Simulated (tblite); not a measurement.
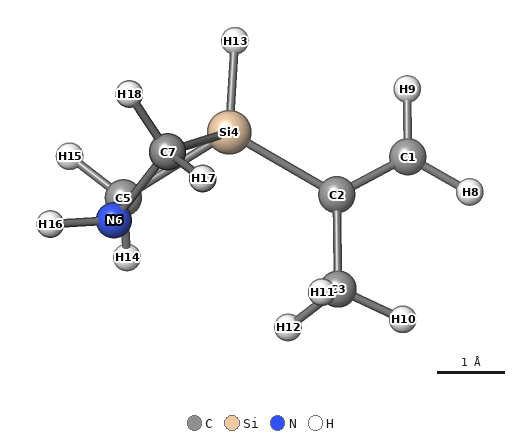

*The structure as given in the input (ball-and-stick view, seen at a tilt; atoms are numbered from 1 in the order of the input).*

# Relaxed scan, with input and output: C$_{5}$H$_{11}$NSi

- system: C$_{5}$H$_{11}$NSi
- method: GFN2-xTB relaxed scan under a harmonic restraint, gas phase (tblite 0.8.0)

Input file
```
{"job": {"xc": "GFN2-xTB", "basis": "xTB", "coordinate": [["t", [3, 4, 5, 6], 1]], "kind": "drive"}, "charge": 0, "multiplicity": 1}
C     -2.375227    -1.156425     0.600998
C     -1.382891    -0.413655     0.128642
C     -1.614840     0.638683    -0.911950
Si     0.388385    -0.632145     0.735391
C      1.750010    -0.550524    -0.617257
N      1.940629     0.871463    -0.322533
C      1.377448     0.989128     1.024394
H     -3.393064    -1.038682     0.259992
H     -2.213529    -1.914005     1.348788
H     -2.664007     0.690020    -1.196815
H     -1.300513     1.610631    -0.536404
H     -1.016294     0.427620    -1.796122
H      0.508515    -1.685193     1.750350
H      1.492339    -0.703263    -1.666810
H      2.624659    -1.173746    -0.394087
H      2.895912     1.198510    -0.412402
H      0.853211     1.938197     1.149745
H      2.120498     0.909702     1.827373
```

The first line tells a small driver script what to run in tblite; the rest is the geometry in Å.

Hardware: 1 CPU thread, shared host.

Command:
```bash
OMP_NUM_THREADS=1 python <driver script> task.json out
```

What the program printed
```
point  coordinate     E/eV
  0     16.200     -568.12311
  1      8.300     -568.10893
  2      0.300     -568.08978
  3     -7.800     -568.07288
  4    -15.600     -568.05427
  5    -23.100     -568.01931
  6    -30.200     -567.94896
  7    -36.800     -567.82550
```

Summary

```json
{"quantity": "outcome", "value": "converged"}
{"quantity": "wall time", "value": "2.4 s"}
{"quantity": "peak memory", "value": "0.18 GiB"}
```

Hardware: one thread of Intel Xeon Platinum 8375C. The machine was shared with other jobs.
